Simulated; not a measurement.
**Geometry relaxation, with input and output: C2H4I2**

- system: C2H4I2 (1,2-diiodoethane), SMILES ICCI
- method: HF/STO-3G, RHF

The geometry comes from this level: PBE0-D4/def2-TZVP. Figures and captions count atoms from 1; the log counts them from 0 in places.

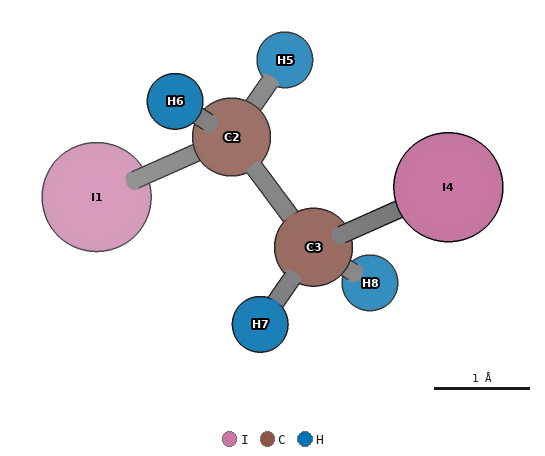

The starting structure (ball-and-stick view, seen at a tilt; atoms are numbered from 1 in the order of the input).

**The input**
```yaml
basis:
  gaussian: {orbitals: STO-3G}
crystal:
  periodic: [false, false, false]
  atoms:
    - {symbol: I, position_ang: [-1.435820, 1.715660, -1.122080]}
    - {symbol: C, position_ang: [0.245030, 0.554940, -0.437170]}
    - {symbol: C, position_ang: [-0.245030, -0.554990, 0.437100]}
    - {symbol: I, position_ang: [1.435860, -1.715340, 1.122510]}
    - {symbol: H, position_ang: [0.739580, 0.197190, -1.336260]}
    - {symbol: H, position_ang: [0.888660, 1.254410, 0.089510]}
    - {symbol: H, position_ang: [-0.739830, -0.197230, 1.336040]}
    - {symbol: H, position_ang: [-0.888440, -1.254620, -0.089660]}
hamiltonian: {xc: hf}
relax: {f_tol: 0.002}
output: {orbitals: {seedname: orbitals}}
```

Hardware: 1 thread of Arm Neoverse V1, 24 GiB of memory available, shared host.

Command:
```bash
dft run input.yaml --threads 1 --pin off --max-ram 3480MiB --events-out events.jsonl --progress --plain --runs-dir runs
```

**Output**
```
The last accepted step is kept in runs//last_step.txt (removed where the run ends without a failure and the disk answers)
Functional definition: HF
  name "HF"
  exchange = exact_x
  correlation = 0
830 factors; integrals over basis functions are off by at most 1.3e-5 eV
mean field evaluation 1: about -374930.0259 eV, gradient 2.4e1 eV
mean field evaluation 2: about -374930.1353 eV, gradient 2.4e1 eV
mean field evaluation 4: about -374932.8398 eV, gradient 1.7e0 eV
mean field evaluation 8: about -374932.8569 eV, gradient 7.3e-5 eV
mean field -374932.85690377 eV, -13778.5283525954 hartree, gradient 6.9e-5 eV, S^2 0.000000; 0 other end points of the search recorded, 0 dependent functions left out
the calculation of the forces begins
reference -374932.85690377 eV, -13778.5283525954 hartree; 61, 61 occupied and 7, 7 virtual orbitals, 830 factors
relax step   1: F+E_penalty+E_count = -374932.85690377 eV  Δ(F+E_penalty+E_count) = +0.000e0 eV  max|allowed force component| = 1.883e0 eV/Å  Δτ_max = 0.0000 Å  (20 SCF iters, accepted)
these checks for a lower state are left out or cut short: starts, cluster_reference, orbital_swaps, neighbouring_geometries, increment
830 factors; integrals over basis functions are off by at most 1.6e-5 eV
mean field evaluation 16: about -374932.8391 eV, gradient 9.8e-6 eV
mean field -374932.83913289 eV, -13778.5276995274 hartree, gradient 9.8e-6 eV, S^2 0.000000; 0 other end points of the search recorded, 0 dependent functions left out
the calculation of the forces begins
reference -374932.83913289 eV, -13778.5276995274 hartree; 61, 61 occupied and 7, 7 virtual orbitals, 830 factors
relax step   2: F+E_penalty+E_count = -374932.83913289 eV  Δ(F+E_penalty+E_count) = +1.777e-2 eV  max|allowed force component| = 1.425e0 eV/Å  Δτ_max = 0.1124 Å  (28 SCF iters, rejected (line search))
these checks for a lower state are left out or cut short: starts, cluster_reference, orbital_swaps, neighbouring_geometries, increment
830 factors; integrals over basis functions are off by at most 1.4e-5 eV
mean field -374932.95537421 eV, -13778.5319713173 hartree, gradient 1.1e-5 eV, S^2 0.000000; 0 other end points of the search recorded, 0 dependent functions left out
the calculation of the forces begins
reference -374932.95537421 eV, -13778.5319713173 hartree; 61, 61 occupied and 7, 7 virtual orbitals, 830 factors
relax step   3: F+E_penalty+E_count = -374932.95537421 eV  Δ(F+E_penalty+E_count) = -9.847e-2 eV  max|allowed force component| = 4.656e-1 eV/Å  Δτ_max = 0.0504 Å  (21 SCF iters, accepted)
these checks for a lower state are left out or cut short: starts, cluster_reference, orbital_swaps, neighbouring_geometries, increment
830 factors; integrals over basis functions are off by at most 1.4e-5 eV
mean field -374932.96097408 eV, -13778.5321771089 hartree, gradient 8.8e-6 eV, S^2 0.000000; 0 other end points of the search recorded, 0 dependent functions left out
the calculation of the forces begins
reference -374932.96097408 eV, -13778.5321771089 hartree; 61, 61 occupied and 7, 7 virtual orbitals, 830 factors
relax step   4: F+E_penalty+E_count = -374932.96097408 eV  Δ(F+E_penalty+E_count) = -5.600e-3 eV  max|allowed force component| = 1.186e-1 eV/Å  Δτ_max = 0.0123 Å  (21 SCF iters, accepted)
these checks for a lower state are left out or cut short: starts, cluster_reference, orbital_swaps, neighbouring_geometries, increment
830 factors; integrals over basis functions are off by at most 1.4e-5 eV
mean field evaluation 32: about -374932.8561 eV, gradient 4.9e-1 eV
mean field -374932.96287781 eV, -13778.5322470697 hartree, gradient 8.9e-6 eV, S^2 0.000000; 0 other end points of the search recorded, 0 dependent functions left out
the calculation of the forces begins
reference -374932.96287781 eV, -13778.5322470697 hartree; 61, 61 occupied and 7, 7 virtual orbitals, 830 factors
relax step   5: F+E_penalty+E_count = -374932.96287781 eV  Δ(F+E_penalty+E_count) = -1.904e-3 eV  max|allowed force component| = 8.964e-2 eV/Å  Δτ_max = 0.0121 Å  (22 SCF iters, accepted)
these checks for a lower state are left out or cut short: starts, cluster_reference, orbital_swaps, neighbouring_geometries, increment
830 factors; integrals over basis functions are off by at most 1.4e-5 eV
mean field -374932.96342141 eV, -13778.5322670464 hartree, gradient 9.1e-6 eV, S^2 0.000000; 0 other end points of the search recorded, 0 dependent functions left out
the calculation of the forces begins
reference -374932.96342141 eV, -13778.5322670464 hartree; 61, 61 occupied and 7, 7 virtual orbitals, 830 factors
relax step   6: F+E_penalty+E_count = -374932.96342141 eV  Δ(F+E_penalty+E_count) = -5.436e-4 eV  max|allowed force component| = 1.048e-2 eV/Å  Δτ_max = 0.0055 Å  (22 SCF iters, accepted)
these checks for a lower state are left out or cut short: starts, cluster_reference, orbital_swaps, neighbouring_geometries, increment
830 factors; integrals over basis functions are off by at most 1.4e-5 eV
mean field -374932.96343616 eV, -13778.5322675884 hartree, gradient 9.1e-6 eV, S^2 0.000000; 0 other end points of the search recorded, 0 dependent functions left out
the calculation of the forces begins
reference -374932.96343616 eV, -13778.5322675884 hartree; 61, 61 occupied and 7, 7 virtual orbitals, 830 factors
relax step   7: F+E_penalty+E_count = -374932.96343616 eV  Δ(F+E_penalty+E_count) = -1.475e-5 eV  max|allowed force component| = 1.009e-3 eV/Å  Δτ_max = 0.0007 Å  (22 SCF iters, accepted)
830 factors; integrals over basis functions are off by at most 1.4e-5 eV
mean field evaluation 64: about -374932.9648 eV, gradient 1.1e-1 eV
```

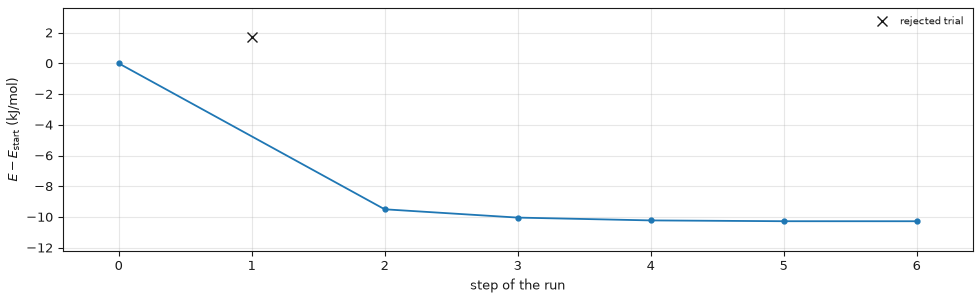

Progress of the relaxation, step by step (the first geometry is step 0 here and step 1 in the log).

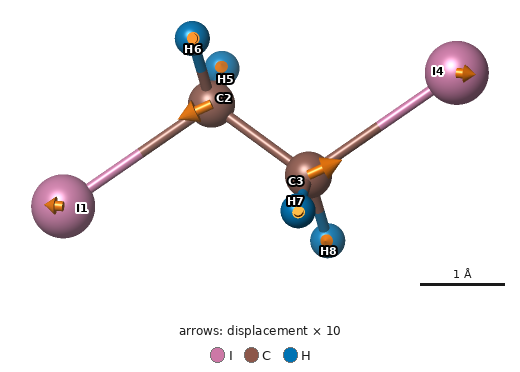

The starting structure with the displacements as orange arrows, magnified 10 times (ball-and-stick view, seen at a tilt). The two geometries are laid on each other by the best rigid fit. The energy falls by 10.3 kJ/mol in 6 geometry steps. Largest force component: 1.9 eV/Å at the start, 0.001 eV/Å at the end. The line search rejected the trial step at point 1 (counted from 0) and went back. The largest moves after the best rigid fit, 0.045 Å, are those of C2 and C3. By element the largest moves are C 0.045 Å, I 0.024 Å, H 0.012 Å. Among the contacts that change: C2–C3 1.495 → 1.542 Å, C3–I4 2.154 → 2.128 Å. Among the angles that change: I1–C2–C3 109.3° → 112.3°, C3–C2–H5 112.9° → 110.2°, I1–C2–H5 105.6° → 108.1°. (Atoms are counted from 1 in the order of the input.)

```
mean field -374932.96343616 eV, -13778.5322675884 hartree, gradient 9.1e-6 eV, S^2 0.000000; 1 other end points of the search recorded, 0 dependent functions left out
the calculation of the forces begins
reference -374932.96343616 eV, -13778.5322675884 hartree; 61, 61 occupied and 7, 7 virtual orbitals, 830 factors
Total energy: -374932.96343616 eV, -13778.5322675884 hartree
Atom 0 at    -1.439605     1.734691    -1.136041 Å, force     0.000367    -0.000320     0.000161 eV/Å
Atom 1 at     0.216127     0.583496    -0.455290 Å, force     0.001009     0.000774    -0.000650 eV/Å
Atom 2 at    -0.216126    -0.583505     0.455269 Å, force    -0.001004    -0.000746     0.000688 eV/Å
Atom 3 at     1.439619    -1.734600     1.136155 Å, force    -0.000372     0.000284    -0.000210 eV/Å
Atom 4 at     0.743650     0.203864    -1.326875 Å, force    -0.000560     0.000356     0.000922 eV/Å
Atom 5 at     0.890595     1.247221     0.080083 Å, force    -0.000714    -0.000714    -0.000515 eV/Å
Atom 6 at    -0.743715    -0.203876     1.326815 Å, force     0.000565    -0.000350    -0.000918 eV/Å
Atom 7 at    -0.890535    -1.247272    -0.080127 Å, force     0.000711     0.000715     0.000523 eV/Å
Dipole moment:    -0.000002    -0.000017    -0.000023 e Å
```

**Trajectory as extended XYZ (Å, eV, eV/Å), 7 frames, from step=1 to step=7**
```
8
Properties=species:S:1:pos:R:3:forces:R:3 step=1 energy=-374932.85690
I    -1.4358    1.7157   -1.1221    0.1803   0.0046  -0.0224
C     0.2450    0.5549   -0.4372   -0.8714   1.8829  -1.3055
C    -0.2450   -0.5550    0.4371    0.8711  -1.8830   1.3052
I     1.4359   -1.7153    1.1225   -0.1801  -0.0048   0.0222
H     0.7396    0.1972   -1.3363    0.2156  -0.1382   0.2145
H     0.8887    1.2544    0.0895    0.1977  -0.2657   0.0423
H    -0.7398   -0.1972    1.3360   -0.2157   0.1382  -0.2142
H    -0.8884   -1.2546   -0.0897   -0.1976   0.2661  -0.0420
8
Properties=species:S:1:pos:R:3:forces:R:3 step=2 energy=-374932.83913 accepted=F
I    -1.4449    1.8060   -1.1883    0.1764  -0.5293   0.3739
C     0.1640    0.5965   -0.4595    1.4251  -0.0650  -0.1008
C    -0.1640   -0.5965    0.4595   -1.4250   0.0647   0.1005
I     1.4449   -1.8058    1.1885   -0.1766   0.5292  -0.3742
H     0.7098    0.2193   -1.3222   -0.1254   0.1200  -0.1423
H     0.8551    1.2506    0.0686   -0.1162   0.1832  -0.0569
H    -0.7099   -0.2193    1.3221    0.1252  -0.1197   0.1426
H    -0.8550   -1.2507   -0.0687    0.1165  -0.1831   0.0572
8
Properties=species:S:1:pos:R:3:forces:R:3 step=3 energy=-374932.95537
I    -1.4340    1.7444   -1.1437   -0.1066  -0.0236   0.0285
C     0.2047    0.5811   -0.4523    0.4656   0.3380  -0.2994
C    -0.2047   -0.5811    0.4523   -0.4656  -0.3382   0.2992
I     1.4341   -1.7442    1.1440    0.1066   0.0235  -0.0287
H     0.7333    0.2074   -1.3264   -0.0004  -0.0031   0.0231
H     0.8800    1.2488    0.0779   -0.0030  -0.0227  -0.0033
H    -0.7334   -0.2075    1.3262    0.0003   0.0032  -0.0229
H    -0.8799   -1.2489   -0.0780    0.0032   0.0228   0.0035
8
Properties=species:S:1:pos:R:3:forces:R:3 step=4 energy=-374932.96097
I    -1.4401    1.7408   -1.1404    0.0344  -0.0587   0.0398
C     0.2121    0.5834   -0.4548    0.1072   0.1186  -0.0990
C    -0.2121   -0.5835    0.4548   -0.1072  -0.1185   0.0992
I     1.4401   -1.7406    1.1407   -0.0344   0.0586  -0.0400
H     0.7449    0.2115   -1.3255   -0.0418  -0.0771  -0.0534
H     0.8909    1.2480    0.0722   -0.0265   0.0320   0.0939
H    -0.7450   -0.2115    1.3254    0.0418   0.0772   0.0533
H    -0.8908   -1.2481   -0.0724    0.0264  -0.0321  -0.0939
8
Properties=species:S:1:pos:R:3:forces:R:3 step=5 energy=-374932.96288
I    -1.4420    1.7319   -1.1337    0.0440  -0.0051  -0.0008
C     0.2181    0.5828   -0.4550   -0.0896  -0.0092   0.0160
C    -0.2181   -0.5828    0.4549    0.0896   0.0090  -0.0162
I     1.4420   -1.7318    1.1338   -0.0440   0.0051   0.0008
H     0.7443    0.1994   -1.3251    0.0187   0.0271  -0.0238
H     0.8915    1.2441    0.0837    0.0189   0.0289  -0.0214
H    -0.7444   -0.1994    1.3250   -0.0186  -0.0270   0.0239
H    -0.8914   -1.2442   -0.0838   -0.0189  -0.0288   0.0215
8
Properties=species:S:1:pos:R:3:forces:R:3 step=6 energy=-374932.96342
I    -1.4392    1.7350   -1.1363   -0.0055   0.0013  -0.0005
C     0.2162    0.5837   -0.4555   -0.0062  -0.0104   0.0084
C    -0.2162   -0.5837    0.4554    0.0062   0.0105  -0.0084
I     1.4392   -1.7349    1.1365    0.0055  -0.0014   0.0004
H     0.7434    0.2043   -1.3274    0.0023  -0.0014   0.0058
H     0.8903    1.2478    0.0799    0.0016  -0.0062  -0.0006
H    -0.7434   -0.2043    1.3273   -0.0023   0.0014  -0.0058
H    -0.8903   -1.2479   -0.0799   -0.0016   0.0062   0.0006
8
Properties=species:S:1:pos:R:3:forces:R:3 step=7 energy=-374932.96344
I    -1.4396    1.7347   -1.1360    0.0004  -0.0003   0.0002
C     0.2161    0.5835   -0.4553    0.0010   0.0008  -0.0006
C    -0.2161   -0.5835    0.4553   -0.0010  -0.0007   0.0007
I     1.4396   -1.7346    1.1362   -0.0004   0.0003  -0.0002
H     0.7437    0.2039   -1.3269   -0.0006   0.0004   0.0009
H     0.8906    1.2472    0.0801   -0.0007  -0.0007  -0.0005
H    -0.7437   -0.2039    1.3268    0.0006  -0.0003  -0.0009
H    -0.8905   -1.2473   -0.0801    0.0007   0.0007   0.0005
```

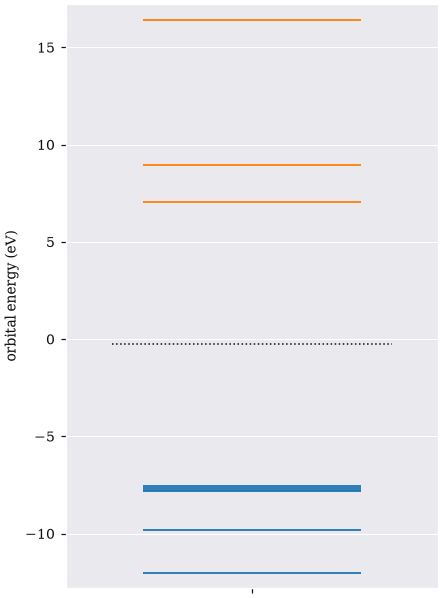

Orbital energies near the frontier; the dotted line parts filled from empty levels, and levels within 0.02 eV of each other stand side by side. Highest filled −7.57 eV, lowest empty 7.03 eV, 14.60 eV apart.

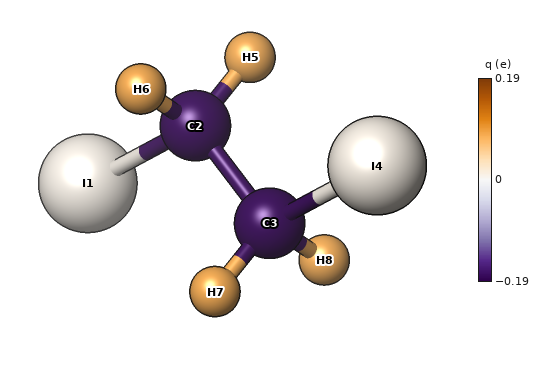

Mulliken charges, as the colour of each atom (ball-and-stick view, seen at a tilt; atoms are numbered from 1 in the order of the input; Mulliken charges depend strongly on the basis). By element: I +0.01, C −0.18 and H +0.09 e.

**Key numbers**

```tsv
quantity	value
outcome	converged
total energy	−13778.532268 hartree
basis functions	68
largest force	0.001 eV/Å
SCF solution under orbital rotations	stable
HOMO	−7.57 eV
LUMO	7.03 eV
dipole moment	0.00 D
wall time	25 s
peak memory	0.19 GiB
```
